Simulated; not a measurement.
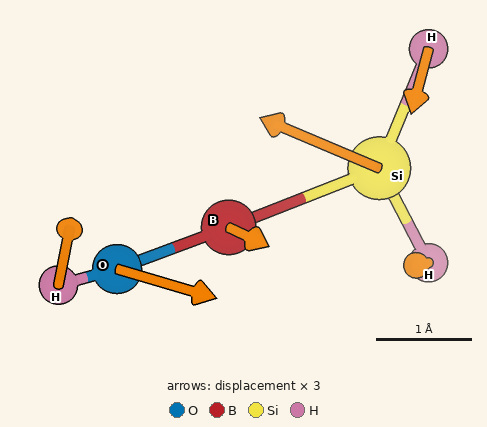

This is a relaxation of BSiH₃O. The starting structure is drawn; orange arrows show the displacements, 3 times their true length. The two geometries are superimposed by the best rigid fit.

Style: ball-and-stick. Shown at a tilt.

Theory: RKS PBE-D4/def2-SVP. (force threshold 0.03 eV/Å; at most 250 steps)

What did the optimiser do to the structure, and how much energy did it gain?

Over 12 geometry steps the energy falls by 121.9 kcal/mol. The largest force component goes from 46 to 0.0043 eV/Å. The Si atom moves most after the best rigid fit: 0.54 Å. By element the largest moves are Si 0.54 Å, H 0.45 Å, O 0.40 Å, B 0.19 Å. Among the contacts that change: H–O 0.692 → 0.979 Å, B–O 1.432 → 1.311 Å, H–Si 1.450 → 1.523 Å, B–Si 1.969 → 1.920 Å. Bond angles that change, for instance: B–O–H 172.1° → 118.0°, H–Si–H 133.4° → 104.2°, B–Si–H 112.8° → 97.3°.

Run time: the run behind this (6 atoms in its input) needed 8.5 s of wall time on 2 threads of AMD EPYC 7B13. Launch command: `dft run in.yaml --threads 2 --pin off --events-out ev --progress --plain --max-ram 4352MiB`. The host was shared, so the time is rough. The program was a development build.
